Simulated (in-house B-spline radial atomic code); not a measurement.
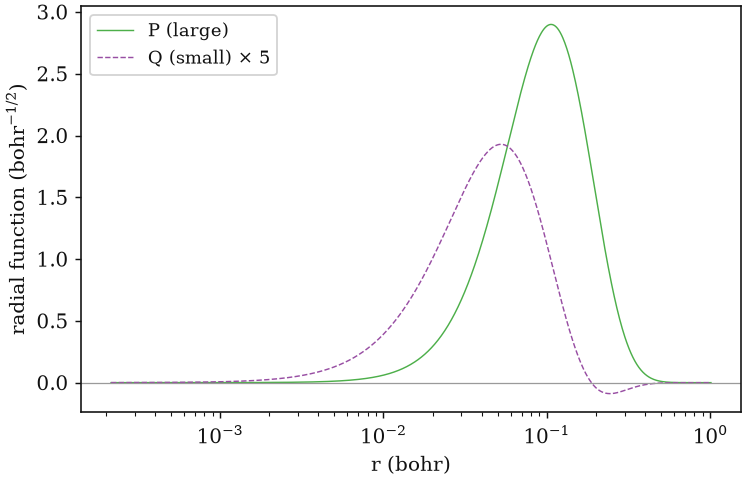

Np⁶⁸⁺ (Z = 93, 25 electrons) in the configuration [Ar] 3d6 4p1 (open shells shared over both j by 2j + 1). Level of theory: Dirac-Hartree-Fock, average of configuration, Fermi nucleus, basis-set limit. Computed with an in-house B-spline radial code.

```
Z = 93
electrons = 25.0
configuration = [Ar] 3d6 4p1
hamiltonian = dirac
method = hf
spin_polarised = False
nucleus = fermi
rms_radius = 5.743554869145866
mass_number = 237
atomic_mass = 237.04817164
speed_of_light = 137.035999084
```

The plot shows the large and small radial components of one occupied spinor.

Q: Which spinor (n, l, j) is it?

Answer: It is 3d3/2. The spinor has κ = 2: the large component has l = 2 and 0 radial nodes, the small one has l = 1. The small component carries 0.98 % of the norm; ⟨r⟩ = 0.126 bohr and the eigenvalue is −8428 eV. The nodes of P give n − l − 1 and its extent picks the shell; Q has as many nodes as P for κ < 0 and one more for κ > 0.

Timing: the calculation behind this needed 0.26 s of wall time on one thread (processor not recorded).
